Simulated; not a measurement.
# Run report: CH$_{2}$F, single-point calculation

- system: CH$_{2}$F, multiplicity 2
- method: PBE0/def2-TZVPP, UKS, dispersion D4

The geometry was optimised with PBE0/def2-SVP.

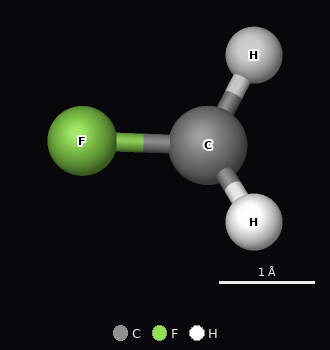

Fig. 1: The input geometry (ball-and-stick view, seen at a tilt). Bond lengths as drawn: C–F 1.32 Å and C–H 1.09 Å.

### Input file
```yaml
crystal:
  periodic: [false, false, false]
  atoms:
    - {symbol: C, position_ang: [0.138076, -0.041472, -0.175632]}
    - {symbol: F, position_ang: [1.069479, -0.174331, 0.757281]}
    - {symbol: H, position_ang: [-0.204762, -0.973116, -0.633449]}
    - {symbol: H, position_ang: [0.120407, 0.924118, -0.687900]}
basis:
  gaussian: {orbitals: def2-TZVPP}
magnetization: {spin_polarized: true, initial_magnetization: 1}
hamiltonian: {xc: {name: PBE0}, dispersion: d4}
```

Run as:
```bash
dft run in.yaml --threads 1 --pin off --max-ram 3480MiB --events-out events.jsonl --progress --plain --runs-dir runs
```

### Log
```
Functional definition: PBE0
  name "PBE0"
  parameter a = 0.25
  parameter kappa = 0.804
  parameter beta = 0.06672455060314922
  exchange = (1 - a)*pbe_x(kappa = kappa, mu = beta*pi^2/3) + a*exact_x
  correlation = pbe_c(beta = beta)
454 factors; their error is unknown
mean field evaluation 1: about -3780.8036 eV, gradient 1.7e1 eV
mean field evaluation 2: about -3781.2369 eV, gradient 1.4e1 eV
mean field evaluation 4: about -3782.0300 eV, gradient 4.8e-1 eV
mean field evaluation 8: about -3782.0421 eV, gradient 2.1e-2 eV
mean field evaluation 16: about -3782.0421 eV, gradient 1.8e-5 eV
mean field -3782.04210563 eV, -138.9874838218 hartree, gradient 1.8e-5 eV, S^2 0.754385; 0 other end points of the search recorded, 0 dependent functions left out
reference -3782.04212517 eV, -138.9874845397 hartree; 9, 8 occupied and 81, 82 virtual orbitals, 454 factors
Total energy: -3782.05911384 eV, -138.9881088619 hartree
```

### Key numbers

```csv
quantity,value
outcome,converged
total energy,−138.988109 hartree
SCF energy,−138.987485 hartree
dispersion energy,−0.000624 hartree
basis functions,90
⟨S²⟩,0.754
SCF solution under orbital rotations,stable
hardware,"1 thread of Arm Neoverse V2, 24 GiB of memory available, shared host"
wall time,1 s
peak memory,0.11 GiB
```
